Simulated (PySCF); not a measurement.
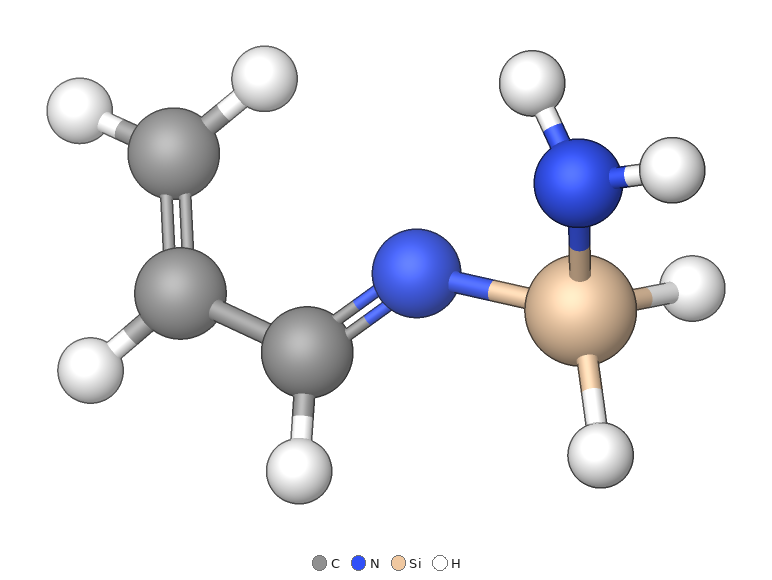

The geometry was computed by an optimisation with GFN2-xTB. No frequency run is at hand to confirm it as a minimum. Properties computed with ωB97X-D/def2-SVPD, gas phase (PySCF 2.14.0). Excitations: vertical, linear response.

> What is the HOMO energy (Kohn–Sham orbital)?

−8.90 eV.

> Estimate the dipole moment.

0.75 D.

> Give the brightest of the 8 lowest singlets at this level.

5.47 eV.

> Give the LUMO energy (Kohn–Sham orbital) at this level.

0.05 eV.

The geometry is semi-empirical. Around Si such bond lengths and angles can be off by a tenth of an ångström or more and by several degrees, and values that hang on the shape move with them.

The TDDFT wB97X-D/def2-SVPD run behind this (14 atoms in its input) took 54 s (wall time) on one thread of Arm Neoverse N1, with a peak memory of 0.77 GiB. The host was shared with other jobs.
